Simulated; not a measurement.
# C6CrO6, C5CrO5, C4CrO4 and more: relaxing the atoms

Aim: for C6CrO6, C5CrO5, C4CrO4 and more, 14 runs in a chain (relaxing the atoms).

Computed with an electronic-structure code (DFT PBE0, Gaussian basis def2-TZVP, and further levels as typed in the inputs, unless a step's input says otherwise).

### Step 1. The system as given

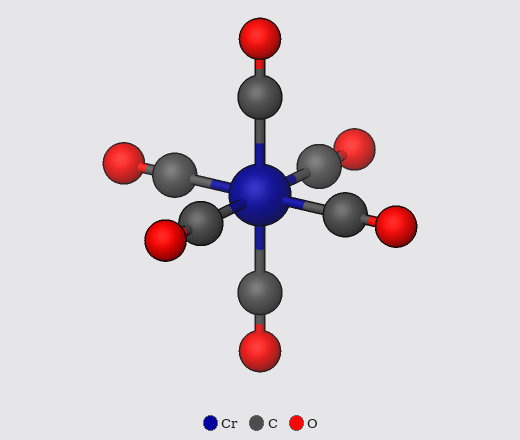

Start, viewed from a chosen angle; chromium blue, carbon dark grey, oxygen red.

Structure file:

```xyz
13

Cr    0.0000    0.0000    0.0000
C     1.9100    0.0000    0.0000
C    -1.9100    0.0000    0.0000
C     0.0000    1.9100    0.0000
C     0.0000   -1.9100    0.0000
C     0.0000    0.0000    1.9100
C     0.0000    0.0000   -1.9100
O     3.0500    0.0000    0.0000
O    -3.0500    0.0000    0.0000
O     0.0000    3.0500    0.0000
O     0.0000   -3.0500    0.0000
O     0.0000    0.0000    3.0500
O     0.0000    0.0000   -3.0500
```

### Step 2. Relaxing the atoms: C6CrO6

input.yaml reads:

```yaml
relax:
  f_tol: 0.001
  max_steps: 200
crystal:
  periodic: [false, false, false]
  atoms:
    - { symbol: Cr, position_ang: [0.0, 0.0, 0.0] }
    - { symbol: C, position_ang: [1.91, 0.0, 0.0] }
    - { symbol: C, position_ang: [-1.91, 0.0, 0.0] }
    - { symbol: C, position_ang: [0.0, 1.91, 0.0] }
    - { symbol: C, position_ang: [0.0, -1.91, 0.0] }
    - { symbol: C, position_ang: [0.0, 0.0, 1.91] }
    - { symbol: C, position_ang: [0.0, 0.0, -1.91] }
    - { symbol: O, position_ang: [3.05, 0.0, 0.0] }
    - { symbol: O, position_ang: [-3.05, 0.0, 0.0] }
    - { symbol: O, position_ang: [0.0, 3.05, 0.0] }
    - { symbol: O, position_ang: [0.0, -3.05, 0.0] }
    - { symbol: O, position_ang: [0.0, 0.0, 3.05] }
    - { symbol: O, position_ang: [0.0, 0.0, -3.05] }
basis:
  gaussian: { orbitals: def2-TZVP }
hamiltonian:
  xc: pbe0
scf:
  lower_state_search: light
```

On the command line:

```console
$ dft run input.yaml --threads 16 --pin off --max-ram 49152MiB --backend cpu --events-out ev --progress --plain --runs-dir out
```

The program printed:

```text
Warning: RAYON_NUM_THREADS=16 ignored (pool sized by the plan → 16); use --threads N
The last accepted step is kept in <dir> (removed where the run ends without a failure and the disk answers)
Engine: dft, x86_64-unknown-linux-gnu
Functional definition: PBE0
  parameter a = 0.25
  parameter kappa = 0.804
  parameter beta = 0.06672455060314922
  exchange = (1 - a)*pbe_x(kappa = kappa, mu = beta*pi^2/3) + a*exact_x
  correlation = pbe_c(beta = beta)
2475 factors; their error is unknown
mean field evaluation 1: about -46888.6421 eV, gradient 1.2e2 eV
mean field evaluation 2: about -46788.1661 eV, gradient 2.3e2 eV
mean field evaluation 4: about -46887.1501 eV, gradient 1.3e2 eV
mean field evaluation 8: about -46909.1833 eV, gradient 3.8e-1 eV
mean field -46909.18348420 eV, -1723.8806968579 hartree, gradient 1.0e-5 eV, S^2 0.000000; 0 other end points of the search recorded, 0 dependent functions left out
the calculation of the forces begins
reference -46909.18351969 eV, -1723.8806981618 hartree; 54, 54 occupied and 363, 363 virtual orbitals, 2475 factors
relax step   1: F+E_penalty+E_count = -46909.18348420 eV  Δ(F+E_penalty+E_count) = +0.000e0 eV  max|allowed force component| = 4.081e-1 eV/Å  Δτ_max = 0.0000 Å  (55 SCF iters, accepted)
these checks for a lower state are left out or cut short: starts, cluster_reference, orbital_swaps, neighbouring_geometries, increment
2475 factors; their error is unknown
mean field evaluation 16: about -46909.1935 eV, gradient 3.7e-1 eV
mean field -46909.19367273 eV, -1723.8810712793 hartree, gradient 9.4e-6 eV, S^2 0.000000; 0 other end points of the search recorded, 0 dependent functions left out
the calculation of the forces begins
reference -46909.19370820 eV, -1723.8810725828 hartree; 54, 54 occupied and 363, 363 virtual orbitals, 2475 factors
relax step   2: F+E_penalty+E_count = -46909.19367273 eV  Δ(F+E_penalty+E_count) = -1.019e-2 eV  max|allowed force component| = 1.016e-1 eV/Å  Δτ_max = 0.0102 Å  (39 SCF iters, accepted)
these checks for a lower state are left out or cut short: starts, cluster_reference, orbital_swaps, neighbouring_geometries, increment
2475 factors; their error is unknown
mean field -46909.19512082 eV, -1723.8811244957 hartree, gradient 1.0e-5 eV, S^2 0.000000; 0 other end points of the search recorded, 0 dependent functions left out
the calculation of the forces begins
reference -46909.19515630 eV, -1723.8811257994 hartree; 54, 54 occupied and 363, 363 virtual orbitals, 2475 factors
relax step   3: F+E_penalty+E_count = -46909.19512082 eV  Δ(F+E_penalty+E_count) = -1.448e-3 eV  max|allowed force component| = 1.788e-2 eV/Å  Δτ_max = 0.0051 Å  (40 SCF iters, accepted)
these checks for a lower state are left out or cut short: starts, cluster_reference, orbital_swaps, neighbouring_geometries, increment
2475 factors; their error is unknown
mean field evaluation 32: about -46909.1950 eV, gradient 3.7e-1 eV
mean field -46909.19512967 eV, -1723.8811248210 hartree, gradient 1.0e-5 eV, S^2 0.000000; 0 other end points of the search recorded, 0 dependent functions left out
the calculation of the forces begins
reference -46909.19516515 eV, -1723.8811261247 hartree; 54, 54 occupied and 363, 363 virtual orbitals, 2475 factors
relax step   4: F+E_penalty+E_count = -46909.19512967 eV  Δ(F+E_penalty+E_count) = -8.852e-6 eV  max|allowed force component| = 2.066e-4 eV/Å  Δτ_max = 0.0003 Å  (40 SCF iters, accepted)
2475 factors; their error is unknown
mean field evaluation 64: about -46909.1951 eV, gradient 7.6e-4 eV
mean field -46909.19512967 eV, -1723.8811248210 hartree, gradient 1.0e-5 eV, S^2 0.000000; 1 other end points of the search recorded, 0 dependent functions left out
the calculation of the forces begins
reference -46909.19516515 eV, -1723.8811261247 hartree; 54, 54 occupied and 363, 363 virtual orbitals, 2475 factors
Total energy: -46909.19516515 eV, -1723.8811261247 hartree
Atom 0 at    -0.000000     0.000000    -0.000000 Å, force    -0.000000    -0.000000     0.000000 eV/Å
Atom 1 at     1.897809     0.000000    -0.000000 Å, force    -0.000181     0.000000     0.000000 eV/Å
Atom 2 at    -1.897809    -0.000000     0.000000 Å, force     0.000181     0.000000     0.000000 eV/Å
Atom 3 at     0.000000     1.897809    -0.000000 Å, force     0.000000    -0.000181    -0.000000 eV/Å
Atom 4 at    -0.000000    -1.897809    -0.000000 Å, force     0.000000     0.000181     0.000000 eV/Å
Atom 5 at    -0.000000    -0.000000     1.897809 Å, force     0.000000     0.000000    -0.000181 eV/Å
Atom 6 at     0.000000     0.000000    -1.897809 Å, force     0.000000    -0.000000     0.000181 eV/Å
Atom 7 at     3.034610     0.000000    -0.000000 Å, force     0.000207    -0.000000     0.000000 eV/Å
Atom 8 at    -3.034610    -0.000000     0.000000 Å, force    -0.000207    -0.000000    -0.000000 eV/Å
Atom 9 at     0.000000     3.034610    -0.000000 Å, force    -0.000000     0.000207     0.000000 eV/Å
Atom 10 at    -0.000000    -3.034610    -0.000000 Å, force     0.000000    -0.000207    -0.000000 eV/Å
Atom 11 at    -0.000000    -0.000000     3.034610 Å, force     0.000000    -0.000000     0.000207 eV/Å
Atom 12 at     0.000000     0.000000    -3.034610 Å, force    -0.000000    -0.000000    -0.000207 eV/Å
Dipole moment:     0.000000     0.000000     0.000000 e Å
```

Wall time 21 s (16 threads of Intel Xeon 6975P-C (Granite Rapids), shared host); peak memory 2.7 GiB.

Step by step:

```
step  E - E(step 1) (eV)  largest force component (eV/Å)
   1              0.0000                          0.4081
   2             -0.0102                          0.1016
   3             -0.0116                          0.0179
   4             -0.0116                          0.0002
```

Step 1 is the start.

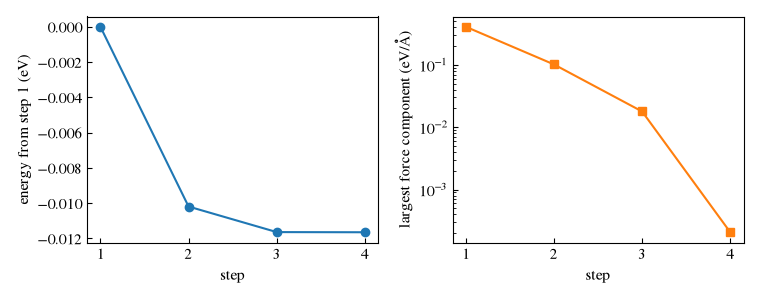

Energy and largest force along the relaxation.

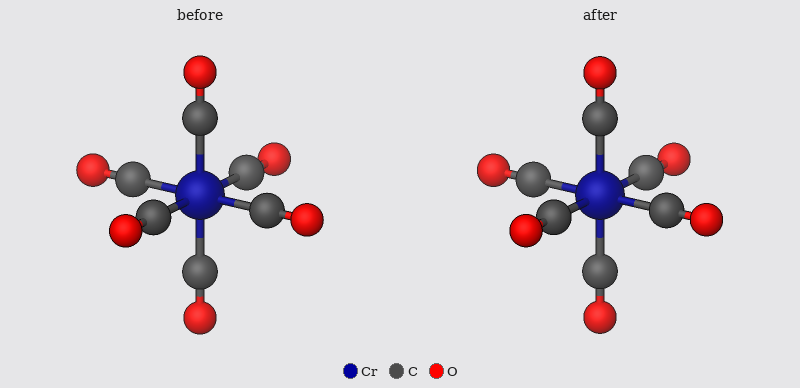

The structure before (left) and after (right) the relaxation, drawn at the same scale. The change is too small to see at this scale.

Before: Bond lengths: Cr1–C2 1.910 Å, Cr1–C3 1.910 Å, Cr1–C4 1.910 Å, Cr1–C5 1.910 Å, Cr1–C6 1.910 Å, Cr1–C7 1.910 Å, C2–O8 1.140 Å, C3–O9 1.140 Å, C4–O10 1.140 Å, C5–O11 1.140 Å, C6–O12 1.140 Å, C7–O13 1.140 Å. Angles (14 of 21 angles, heavy atoms first): Cr1–C2–O8 180.0°, C2–Cr1–C3 180.0°, C2–Cr1–C4 90.0°, C2–Cr1–C5 90.0°, C2–Cr1–C6 90.0°, C2–Cr1–C7 90.0°, C3–Cr1–C4 90.0°, C3–Cr1–C5 90.0°, C3–Cr1–C6 90.0°, C3–Cr1–C7 90.0°, C4–Cr1–C5 180.0°, C4–Cr1–C6 90.0°, C4–Cr1–C7 90.0°, C5–Cr1–C6 90.0°.

After: Bond lengths: Cr1–C2 1.898 Å, Cr1–C3 1.898 Å, Cr1–C4 1.898 Å, Cr1–C5 1.898 Å, Cr1–C6 1.898 Å, Cr1–C7 1.898 Å, C2–O8 1.137 Å, C3–O9 1.137 Å, C4–O10 1.137 Å, C5–O11 1.137 Å, C6–O12 1.137 Å, C7–O13 1.137 Å. Angles (14 of 21 angles, heavy atoms first): Cr1–C2–O8 180.0°, C2–Cr1–C3 180.0°, C2–Cr1–C4 90.0°, C2–Cr1–C5 90.0°, C2–Cr1–C6 90.0°, C2–Cr1–C7 90.0°, C3–Cr1–C4 90.0°, C3–Cr1–C5 90.0°, C3–Cr1–C6 90.0°, C3–Cr1–C7 90.0°, C4–Cr1–C5 180.0°, C4–Cr1–C6 90.0°, C4–Cr1–C7 90.0°, C5–Cr1–C6 90.0°.

### Step 3. Relaxing the atoms: unrestricted PBE0, Gaussian basis def2-TZVP, charge +1

input.yaml reads:

```yaml
relax:
  f_tol: 0.001
  max_steps: 200
crystal:
  periodic: [false, false, false]
  atoms:
    - { symbol: Cr, position_ang: [0.032487, -0.012235, -0.010563] }
    - { symbol: C, position_ang: [1.948541, 0.017308, -0.046031] }
    - { symbol: C, position_ang: [-1.935104, -0.015224, 0.006381] }
    - { symbol: C, position_ang: [-0.004987, 1.999242, -0.041203] }
    - { symbol: C, position_ang: [-0.006448, -1.977681, 0.022675] }
    - { symbol: C, position_ang: [-0.021998, -0.003449, 1.952443] }
    - { symbol: C, position_ang: [0.000844, 0.011656, -1.992012] }
    - { symbol: O, position_ang: [3.122894, 0.018032, 0.01005] }
    - { symbol: O, position_ang: [-3.081983, -0.013675, -0.002458] }
    - { symbol: O, position_ang: [-0.018715, 3.094642, 0.010607] }
    - { symbol: O, position_ang: [-0.013833, -3.107935, -0.013743] }
    - { symbol: O, position_ang: [-0.016904, -0.013425, 3.099747] }
    - { symbol: O, position_ang: [-0.022346, 0.004688, -3.066804] }
magnetization:
  spin_polarized: true
  initial_magnetization: 1
total_charge: 1
basis:
  gaussian: { orbitals: def2-TZVP }
hamiltonian:
  xc: pbe0
scf:
  lower_state_search: light
```

On the command line:

```console
$ dft run input.yaml --threads 16 --pin off --max-ram 49152MiB --backend cpu --events-out ev --progress --plain --runs-dir out
```

The program printed:

```text
Warning: RAYON_NUM_THREADS=16 ignored (pool sized by the plan → 16); use --threads N
[... 8 set-up lines as earlier in the session ...]
2475 factors; their error is unknown
mean field evaluation 1: about -46881.5976 eV, gradient 8.0e1 eV
mean field evaluation 2: about -46794.6053 eV, gradient 1.6e2 eV
mean field evaluation 4: about -46889.4834 eV, gradient 6.4e1 eV
mean field evaluation 8: about -46900.2273 eV, gradient 1.2e0 eV
mean field evaluation 16: about -46900.4273 eV, gradient 4.3e-2 eV
mean field evaluation 32: about -46900.4283 eV, gradient 9.2e-5 eV
mean field -46900.42833493 eV, -1723.5589510565 hartree, gradient 1.1e-7 eV, S^2 0.767936; 4 other end points of the search recorded, 0 dependent functions left out
the calculation of the forces begins
reference -46900.42836755 eV, -1723.5589522553 hartree; 54, 53 occupied and 363, 364 virtual orbitals, 2475 factors
relax step   1: F+E_penalty+E_count = -46900.42833493 eV  Δ(F+E_penalty+E_count) = +0.000e0 eV  max|allowed force component| = 6.976e0 eV/Å  Δτ_max = 0.0000 Å  (273 SCF iters, accepted)
these checks for a lower state are left out or cut short: starts, cluster_reference, orbital_swaps, neighbouring_geometries, increment
2475 factors; their error is unknown
mean field evaluation 64: about -46900.8676 eV, gradient 5.5e-4 eV
mean field -46900.86761696 eV, -1723.5750943735 hartree, gradient 3.5e-7 eV, S^2 0.766961; 0 other end points of the search recorded, 0 dependent functions left out
the calculation of the forces begins
reference -46900.86764963 eV, -1723.5750955739 hartree; 54, 53 occupied and 363, 364 virtual orbitals, 2475 factors
relax step   2: F+E_penalty+E_count = -46900.86761696 eV  Δ(F+E_penalty+E_count) = -4.393e-1 eV  max|allowed force component| = 8.707e-1 eV/Å  Δτ_max = 0.1150 Å  (156 SCF iters, accepted)
these checks for a lower state are left out or cut short: starts, cluster_reference, orbital_swaps, neighbouring_geometries, increment
2475 factors; their error is unknown
mean field -46900.88690871 eV, -1723.5758033322 hartree, gradient 8.2e-6 eV, S^2 0.766753; 0 other end points of the search recorded, 0 dependent functions left out
the calculation of the forces begins
reference -46900.88694141 eV, -1723.5758045337 hartree; 54, 53 occupied and 363, 364 virtual orbitals, 2475 factors
relax step   3: F+E_penalty+E_count = -46900.88690871 eV  Δ(F+E_penalty+E_count) = -1.929e-2 eV  max|allowed force component| = 2.739e-1 eV/Å  Δτ_max = 0.0503 Å  (91 SCF iters, accepted)
these checks for a lower state are left out or cut short: starts, cluster_reference, orbital_swaps, neighbouring_geometries, increment
2475 factors; their error is unknown
mean field evaluation 96: about -46900.8998 eV, gradient 4.4e-4 eV
mean field -46900.89975005 eV, -1723.5762752426 hartree, gradient 1.4e-5 eV, S^2 0.766690; 0 other end points of the search recorded, 0 dependent functions left out
the calculation of the forces begins
reference -46900.89978291 eV, -1723.5762764501 hartree; 54, 53 occupied and 363, 364 virtual orbitals, 2475 factors
relax step   4: F+E_penalty+E_count = -46900.89975005 eV  Δ(F+E_penalty+E_count) = -1.284e-2 eV  max|allowed force component| = 7.412e-1 eV/Å  Δτ_max = 0.1737 Å  (96 SCF iters, accepted)
these checks for a lower state are left out or cut short: starts, cluster_reference, orbital_swaps, neighbouring_geometries, increment
2475 factors; their error is unknown
mean field -46900.90011255 eV, -1723.5762885642 hartree, gradient 7.8e-6 eV, S^2 0.766151; 0 other end points of the search recorded, 0 dependent functions left out
the calculation of the forces begins
reference -46900.90014528 eV, -1723.5762897671 hartree; 54, 53 occupied and 363, 364 virtual orbitals, 2475 factors
relax step   5: F+E_penalty+E_count = -46900.90011255 eV  Δ(F+E_penalty+E_count) = -3.625e-4 eV  max|allowed force component| = 3.069e-1 eV/Å  Δτ_max = 0.1041 Å  (86 SCF iters, accepted)
these checks for a lower state are left out or cut short: starts, cluster_reference, orbital_swaps, neighbouring_geometries, increment
2475 factors; their error is unknown
mean field evaluation 128: about -46900.9229 eV, gradient 1.8e-5 eV
mean field -46900.92286379 eV, -1723.5771246568 hartree, gradient 1.9e-5 eV, S^2 0.766542; 0 other end points of the search recorded, 0 dependent functions left out
the calculation of the forces begins
reference -46900.92289661 eV, -1723.5771258630 hartree; 54, 53 occupied and 363, 364 virtual orbitals, 2475 factors
relax step   6: F+E_penalty+E_count = -46900.92286379 eV  Δ(F+E_penalty+E_count) = -2.275e-2 eV  max|allowed force component| = 4.103e-2 eV/Å  Δτ_max = 0.0698 Å  (80 SCF iters, accepted)
these checks for a lower state are left out or cut short: starts, cluster_reference, orbital_swaps, neighbouring_geometries, increment
2475 factors; their error is unknown
mean field -46900.92496495 eV, -1723.5772018731 hartree, gradient 9.6e-6 eV, S^2 0.766316; 0 other end points of the search recorded, 0 dependent functions left out
the calculation of the forces begins
reference -46900.92499772 eV, -1723.5772030775 hartree; 54, 53 occupied and 363, 364 virtual orbitals, 2475 factors
relax step   7: F+E_penalty+E_count = -46900.92496495 eV  Δ(F+E_penalty+E_count) = -2.101e-3 eV  max|allowed force component| = 9.963e-3 eV/Å  Δτ_max = 0.0253 Å  (76 SCF iters, accepted)
these checks for a lower state are left out or cut short: starts, cluster_reference, orbital_swaps, neighbouring_geometries, increment
2475 factors; their error is unknown
mean field -46900.92535836 eV, -1723.5772163306 hartree, gradient 9.0e-6 eV, S^2 0.766321; 0 other end points of the search recorded, 0 dependent functions left out
the calculation of the forces begins
reference -46900.92539111 eV, -1723.5772175343 hartree; 54, 53 occupied and 363, 364 virtual orbitals, 2475 factors
relax step   8: F+E_penalty+E_count = -46900.92535836 eV  Δ(F+E_penalty+E_count) = -3.934e-4 eV  max|allowed force component| = 9.777e-3 eV/Å  Δτ_max = 0.0159 Å  (74 SCF iters, accepted)
these checks for a lower state are left out or cut short: starts, cluster_reference, orbital_swaps, neighbouring_geometries, increment
2475 factors; their error is unknown
mean field evaluation 160: about -46900.9254 eV, gradient 2.1e-5 eV
mean field -46900.92536657 eV, -1723.5772166323 hartree, gradient 4.1e-6 eV, S^2 0.766318; 0 other end points of the search recorded, 0 dependent functions left out
the calculation of the forces begins
reference -46900.92539932 eV, -1723.5772178360 hartree; 54, 53 occupied and 363, 364 virtual orbitals, 2475 factors
relax step   9: F+E_penalty+E_count = -46900.92536657 eV  Δ(F+E_penalty+E_count) = -8.211e-6 eV  max|allowed force component| = 3.062e-3 eV/Å  Δτ_max = 0.0013 Å  (66 SCF iters, accepted)
these checks for a lower state are left out or cut short: starts, cluster_reference, orbital_swaps, neighbouring_geometries, increment
2475 factors; their error is unknown
mean field -46900.92536848 eV, -1723.5772167028 hartree, gradient 1.7e-5 eV, S^2 0.766324; 0 other end points of the search recorded, 0 dependent functions left out
the calculation of the forces begins
reference -46900.92540124 eV, -1723.5772179065 hartree; 54, 53 occupied and 363, 364 virtual orbitals, 2475 factors
relax step  10: F+E_penalty+E_count = -46900.92536848 eV  Δ(F+E_penalty+E_count) = -1.917e-6 eV  max|allowed force component| = 4.439e-4 eV/Å  Δτ_max = 0.0011 Å  (61 SCF iters, accepted)
2475 factors; their error is unknown
mean field evaluation 192: about -46900.7287 eV, gradient 1.7e-1 eV
mean field evaluation 224: about -46900.7106 eV, gradient 3.5e0 eV
mean field -46900.92536848 eV, -1723.5772167028 hartree, gradient 1.7e-5 eV, S^2 0.766324; 5 other end points of the search recorded, 0 dependent functions left out
the calculation of the forces begins
reference -46900.92540124 eV, -1723.5772179065 hartree; 54, 53 occupied and 363, 364 virtual orbitals, 2475 factors
Total energy: -46900.92540124 eV, -1723.5772179065 hartree
Atom 0 at    -0.001372     0.000171    -0.005483 Å, force    -0.000146    -0.000031     0.000027 eV/Å
Atom 1 at     1.967317     0.079709    -0.078275 Å, force    -0.000278    -0.000265     0.000315 eV/Å
Atom 2 at    -1.970071    -0.079199     0.067331 Å, force     0.000124     0.000023     0.000145 eV/Å
Atom 3 at     0.060506     1.969639     0.063982 Å, force     0.000033    -0.000057     0.000127 eV/Å
Atom 4 at    -0.063384    -1.969292    -0.074912 Å, force     0.000444     0.000116    -0.000405 eV/Å
Atom 5 at    -0.070199     0.071348     1.963702 Å, force     0.000100     0.000384    -0.000000 eV/Å
Atom 6 at     0.067651    -0.071246    -1.974636 Å, force    -0.000100    -0.000302    -0.000082 eV/Å
Atom 7 at     3.087603     0.137436    -0.132086 Å, force     0.000133     0.000024    -0.000108 eV/Å
Atom 8 at    -3.090356    -0.136793     0.121311 Å, force    -0.000050     0.000012    -0.000160 eV/Å
Atom 9 at     0.108170     3.090486     0.115918 Å, force    -0.000043    -0.000075    -0.000005 eV/Å
Atom 10 at    -0.111100    -3.090137    -0.126853 Å, force    -0.000113     0.000068     0.000107 eV/Å
Atom 11 at    -0.121835     0.124177     3.084332 Å, force    -0.000021    -0.000056    -0.000205 eV/Å
Atom 12 at     0.119517    -0.124355    -3.095244 Å, force    -0.000081     0.000161     0.000244 eV/Å
Dipole moment:    -0.000048     0.000029     0.000031 e Å
```

It took 3.2 min on 16 threads of Intel Xeon 6975P-C (Granite Rapids), shared host; peak memory 4.5 GiB.

Relaxation path:

| step | energy from step 1 (eV) | largest force component (eV/Å) |
| --- | --- | --- |
| 1 | 0.0000 | 6.9763 |
| 2 | -0.4393 | 0.8707 |
| 3 | -0.4586 | 0.2739 |
| 4 | -0.4714 | 0.7412 |
| 5 | -0.4718 | 0.3069 |
| 6 | -0.4945 | 0.0410 |
| 7 | -0.4966 | 0.0100 |
| 8 | -0.4970 | 0.0098 |
| 9 | -0.4970 | 0.0031 |
| 10 | -0.4970 | 0.0004 |

Step 1 is the start.

Before: Bond lengths: Cr1–C2 1.917 Å, Cr1–C3 1.968 Å, Cr1–C4 2.012 Å, Cr1–C5 1.966 Å, Cr1–C6 1.964 Å, Cr1–C7 1.982 Å, C2–O8 1.176 Å, C3–O9 1.147 Å, C4–O10 1.097 Å, C5–O11 1.131 Å, C6–O12 1.147 Å, C7–O13 1.075 Å. Angles (14 of 21 angles, heavy atoms first): Cr1–C2–O8 176.1°, C2–Cr1–C3 179.0°, C2–Cr1–C4 90.2°, C2–Cr1–C5 92.0°, C2–Cr1–C6 92.6°, C2–Cr1–C7 89.8°, C3–Cr1–C4 89.0°, C3–Cr1–C5 88.8°, C3–Cr1–C6 87.9°, C3–Cr1–C7 89.6°, C4–Cr1–C5 177.8°, C4–Cr1–C6 90.6°, C4–Cr1–C7 88.4°, C5–Cr1–C6 89.3°.

After: Bond lengths: Cr1–C2 1.972 Å, Cr1–C3 1.972 Å, Cr1–C4 1.972 Å, Cr1–C5 1.972 Å, Cr1–C6 1.972 Å, Cr1–C7 1.972 Å, C2–O8 1.123 Å, C3–O9 1.123 Å, C4–O10 1.123 Å, C5–O11 1.123 Å, C6–O12 1.123 Å, C7–O13 1.123 Å. Angles (14 of 21 angles, heavy atoms first): Cr1–C2–O8 179.1°, C2–Cr1–C3 180.0°, C2–Cr1–C4 86.0°, C2–Cr1–C5 94.0°, C2–Cr1–C6 94.0°, C2–Cr1–C7 86.0°, C3–Cr1–C4 94.0°, C3–Cr1–C5 86.0°, C3–Cr1–C6 86.0°, C3–Cr1–C7 94.0°, C4–Cr1–C5 180.0°, C4–Cr1–C6 86.0°, C4–Cr1–C7 94.0°, C5–Cr1–C6 94.0°.

(Part 1 of 4 ends here.)
